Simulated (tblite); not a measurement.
# Molecular dynamics, with input and output: C4H6OS

The run: molecular dynamics of C4H6OS (tetrahydrothiophen-3-one). Method and program: GFN2-xTB Langevin dynamics, gas phase (tblite 0.8.0).

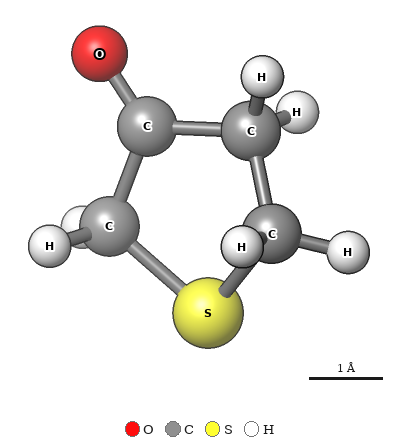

Figure 1. The starting structure (ball-and-stick view, seen at a tilt). Bond lengths as drawn: C–C 1.51 to 1.52 Å, C–H 1.09 Å, C–O 1.20 Å and C–S 1.81 to 1.83 Å.

Summary

```csv
quantity,value
outcome,finished
mean temperature over the second half,503 K
trajectory,"41 frames kept, 1000 fs"
hardware,"1 CPU thread, shared host"
wall time,29 s
peak memory,0.19 GiB
```

Input
```
{"job": {"kind": "md", "xc": "GFN2-xTB", "basis": "xTB", "temperature": 400, "steps": 2000, "every": 50}, "charge": 0, "multiplicity": 1}
O      1.184529    -1.715135     0.994920
C      0.668622    -0.805068     0.408416
C     -0.781561    -0.753758    -0.022000
C     -1.168444     0.694323    -0.244367
S      0.302571     1.482483    -0.989299
C      1.415148     0.448464    -0.000872
H     -0.846099    -1.314215    -0.959834
H     -1.415197    -1.250677     0.712817
H     -1.391751     1.201896     0.695132
H     -2.000518     0.819502    -0.932188
H      1.731614     0.990672     0.893770
H      2.302285     0.200828    -0.582525
```

The first line tells a small driver script what to run in tblite; the rest is the geometry in Å.

Command:
```bash
OMP_NUM_THREADS=1 python <driver script> task.json out
```

The program's output
```
t/fs     T/K      E/eV
    0.0   348.7   -514.96024
   25.0   267.9   -514.43656
   50.0   377.2   -514.37774
   75.0   412.6   -514.52159
  100.0   295.7   -514.32852
  125.0   447.7   -514.43599
  150.0   467.6   -514.35952
  175.0   488.4   -514.02365
  200.0   739.3   -514.19582
  225.0   506.3   -513.75450
  250.0   812.6   -514.28363
  275.0   559.6   -514.07241
  300.0   627.4   -514.01172
  325.0   579.9   -514.15825
  350.0   467.7   -514.02682
  375.0   363.7   -514.14365
  400.0   371.4   -514.36992
  425.0   443.9   -514.56127
  450.0   459.3   -514.24852
  475.0   508.6   -514.25683
  500.0   478.6   -514.15618
  525.0   687.6   -514.40404
  550.0   640.0   -514.30093
  575.0   575.9   -514.06132
  600.0   704.5   -514.54500
  625.0   507.7   -514.37239
  650.0   289.8   -514.17251
  675.0   323.6   -514.13654
  700.0   423.1   -514.41334
  725.0   336.5   -514.23191
  750.0   344.5   -514.30900
  775.0   590.1   -514.47798
  800.0   372.4   -514.08982
  825.0   452.8   -514.14393
  850.0   432.8   -514.05767
  875.0   543.2   -514.20576
  900.0   624.4   -514.28269
  925.0   440.8   -513.99210
  950.0   663.2   -514.35827
  975.0   642.7   -514.20154
 1000.0   495.6   -514.09613
```

Trajectory as extended XYZ (Å, eV, eV/Å), 8 of the 41 frames kept, from step=0 to step=40
```
12
Properties=species:S:1:pos:R:3:forces:R:3 step=0 time_fs=0.0 energy=-514.96024 temperature=348.7
O     1.1845   -1.7151    0.9949    0.0030   0.0080   0.0009
C     0.6686   -0.8051    0.4084   -0.0027  -0.0021  -0.0070
C    -0.7816   -0.7538   -0.0220   -0.0051   0.0030  -0.0004
C    -1.1684    0.6943   -0.2444    0.0008   0.0056   0.0012
S     0.3026    1.4825   -0.9893   -0.0038  -0.0061   0.0004
C     1.4151    0.4485   -0.0009    0.0044  -0.0011   0.0044
H    -0.8461   -1.3142   -0.9598    0.0003   0.0043  -0.0002
H    -1.4152   -1.2507    0.7128    0.0024  -0.0063   0.0021
H    -1.3918    1.2019    0.6951   -0.0015   0.0010  -0.0002
H    -2.0005    0.8195   -0.9322    0.0043  -0.0017  -0.0009
H     1.7316    0.9907    0.8938   -0.0019  -0.0027  -0.0003
H     2.3023    0.2008   -0.5825   -0.0003  -0.0018   0.0000
12
Properties=species:S:1:pos:R:3:forces:R:3 step=6 time_fs=150.0 energy=-514.35952 temperature=467.6
O     1.1544   -1.6663    0.8056    0.1847  -0.0740   0.7007
C     0.6170   -0.8502    0.1184    1.2355  -0.7987  -0.8663
C    -0.8328   -0.7665   -0.1780   -1.2085   0.6112   1.5137
C    -1.2285    0.7376   -0.1514    2.2554  -1.1393   2.4914
S     0.4223    1.6405   -0.3559   -0.1631  -0.7737  -0.5110
C     1.3354    0.0654   -0.8403    0.2143   1.8470   1.0004
H    -0.8524   -1.2520   -1.1343   -0.7310  -0.0522  -0.6563
H    -1.4099   -1.3665    0.5802    0.3534   0.5720  -0.7960
H    -1.5625    1.0136    0.8920    0.0617  -0.2018  -1.2836
H    -1.8211    1.0804   -0.9162   -1.5151   0.5442  -1.3969
H     2.3968    0.3278   -0.6339   -0.7005  -0.6395  -0.1082
H     1.1638   -0.1876   -1.8792    0.0133   0.1049  -0.0878
12
Properties=species:S:1:pos:R:3:forces:R:3 step=11 time_fs=275.0 energy=-514.07241 temperature=559.6
O     1.5543   -1.6847    0.3299    0.5059  -0.6861   0.2062
C     0.8391   -0.8107   -0.0631   -0.3936  -1.2431   0.5070
C    -0.6866   -0.8824    0.0952   -0.4753   3.1706   1.1539
C    -1.2312    0.4819   -0.5212   -1.2123  -0.9399   2.5356
S     0.0886    1.6269   -0.0899    0.2274   0.7819  -0.4253
C     1.3608    0.4421   -0.6511   -2.1059   0.5337  -3.2207
H    -1.2597   -1.6516   -0.3231   -0.0307  -1.4812  -0.6870
H    -0.9786   -0.8673    1.2273    0.8805  -0.0467  -1.7095
H    -2.1662    0.7813    0.1003    1.3852  -0.2390  -1.1635
H    -1.5162    0.4096   -1.5639    0.3685   0.1635  -0.1179
H     2.3706    0.7670   -0.4963    0.1692  -0.1616   0.3178
H     1.1573    0.3596   -1.8829    0.6812   0.1480   2.6035
12
Properties=species:S:1:pos:R:3:forces:R:3 step=17 time_fs=425.0 energy=-514.56127 temperature=443.9
O     1.7932   -1.6273    0.3734    0.3237   0.3567   0.0011
C     1.0079   -0.7601    0.1205   -0.3959   0.4371  -0.3813
C    -0.5003   -0.9999    0.2185   -0.5413   2.7289   0.0291
C    -1.2874    0.1781   -0.4946    1.4184  -0.0843   0.8452
S    -0.1651    1.6694   -0.3520   -0.5447  -0.8270  -0.0008
C     1.3375    0.6328   -0.4263   -0.0968   0.7716  -0.6312
H    -0.6374   -1.9322   -0.2648   -0.6419  -0.8964  -0.0677
H    -0.7937   -0.9502    1.2884    0.2336  -0.5043  -0.6152
H    -2.2207    0.5080   -0.0588   -0.0591  -0.3701   0.3327
H    -1.4324    0.0368   -1.5429   -0.0050  -0.3884  -0.6379
H     2.0065    1.2707    0.1707    0.3820  -0.8393  -0.2446
H     1.6478    0.6408   -1.5233   -0.0730  -0.3845   1.3706
12
Properties=species:S:1:pos:R:3:forces:R:3 step=23 time_fs=575.0 energy=-514.06132 temperature=575.9
O     1.6969   -1.4912    0.5897    1.8084  -1.1967   0.2840
C     0.9149   -0.6483    0.3381   -1.1464   0.5528   0.4928
C    -0.5396   -0.9266    0.1408   -1.2662  -2.2609   0.8484
C    -0.9157   -0.0819   -0.9972   -3.4124   2.1285  -1.4863
S    -0.1491    1.5596   -0.6259   -1.2663   0.7509  -0.1977
C     1.1660    0.8319    0.3076   -0.3891  -1.4464  -2.0874
H    -0.6634   -2.0792    0.0324    0.0313   1.7894  -0.1981
H    -1.1495   -0.6620    1.0635    0.7720  -0.0829  -0.9128
H    -2.1046    0.1459   -1.2439    2.5542  -0.6339   1.1613
H    -0.5477   -0.2286   -1.9890    0.5527  -1.1078  -0.4005
H     1.1595    1.1136    1.2816    0.1170   1.2356   2.8816
H     2.0449    1.0843   -0.2013    1.6448   0.2715  -0.3853
12
Properties=species:S:1:pos:R:3:forces:R:3 step=29 time_fs=725.0 energy=-514.23191 temperature=336.5
O     1.6285   -1.4350    0.9947   -0.5567  -0.1361  -0.6388
C     0.8123   -0.7083    0.5126   -1.4712   1.9586   0.0331
C    -0.5295   -0.9486   -0.2531    0.7436  -3.7012   0.7578
C    -1.1796    0.2371   -0.9393    0.8472  -0.6397   0.6247
S     0.2350    1.4389   -0.9290   -0.7386   0.1631  -0.2636
C     0.7584    0.8288    0.6992    2.2390  -0.3072  -1.2459
H    -0.3614   -1.7681   -0.9954    0.2515   0.6115   0.1250
H    -1.1126   -1.5736    0.5028    0.0245   1.2394  -0.5271
H    -2.1079    0.5300   -0.4449    0.3718   0.5322   0.0756
H    -1.4059   -0.0684   -1.9500   -0.0203   0.3882  -0.3240
H    -0.0497    1.0831    1.3184   -0.6179   0.3657   1.2873
H     1.7496    1.3069    0.9309   -1.0727  -0.4744   0.0960
12
Properties=species:S:1:pos:R:3:forces:R:3 step=34 time_fs=850.0 energy=-514.05767 temperature=432.8
O     1.3307   -1.4143    1.3157   -0.4916  -1.1320   0.1796
C     0.6976   -0.7348    0.5662    0.2100   1.2529  -0.2002
C    -0.1095   -1.0287   -0.6426   -1.2912  -0.8433  -2.1905
C    -1.0230    0.1047   -1.1788    2.8842   0.1878  -2.2149
S     0.0435    1.5536   -0.7326   -0.8063   0.9066  -0.5495
C     0.9631    0.7532    0.5647    1.1597   0.0274   0.1159
H     0.6805   -1.1812   -1.4734   -1.0640  -0.1911   1.1934
H    -0.8566   -1.8253   -0.6245    0.8681  -0.8389   0.3556
H    -2.0031    0.2313   -0.8575   -1.3295  -0.0472   1.2011
H    -1.1315    0.0257   -2.3620    0.5542   0.2685   2.1944
H     0.8582    1.2094    1.5679    0.0439  -0.1020  -0.6378
H     2.0460    0.7497    0.2409   -0.7374   0.5111   0.5528
12
Properties=species:S:1:pos:R:3:forces:R:3 step=40 time_fs=1000.0 energy=-514.09613 temperature=495.6
O     0.3540   -1.4831    1.4804    0.6596   0.9758  -2.1439
C     0.6202   -0.7079    0.5755   -0.7953  -1.1569  -0.1030
C     0.7397   -0.9078   -1.0406   -2.5010  -0.7606   2.7162
C    -0.4305    0.0511   -1.5156    2.4104  -2.1938  -0.5399
S    -0.0135    1.5353   -0.6110   -0.3048   2.0099  -0.7483
C     0.7833    0.7950    0.7930   -0.2546  -1.9100   0.0355
H     1.6621   -0.4568   -1.2159    1.4762   0.4558  -0.8598
H     0.6865   -1.9696   -1.3836   -0.1160   0.9753   0.3733
H    -1.3657   -0.3225   -1.1569   -0.6544  -0.2331  -0.2046
H    -0.3153    0.0518   -2.6341   -0.5400   0.7223   1.1170
H     0.3136    1.0774    1.7246    0.1487   0.2979   0.1649
H     1.8572    0.8713    0.7774    0.4712   0.8176   0.1925
```

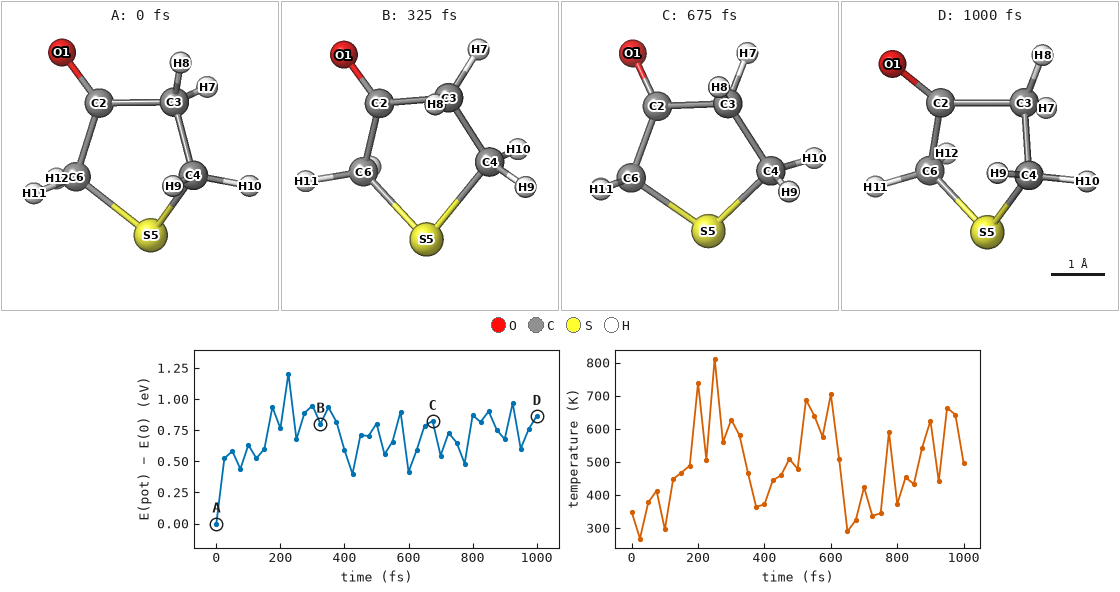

Figure 2. Frames of the molecular dynamics (ball-and-stick, seen at a tilt) above the curves, on which the letters mark them. The trajectory kept here has 41 frames over 1000 fs. The temperature starts at 349 K, ranges from 268 to 813 K and averages 503 K over the second half. The potential energy ends 0.864 eV above its first value. After an unweighted best fit of the last frame on the first, the root-mean-square displacement is 0.47 Å, and O1 has moved furthest (0.92 Å).
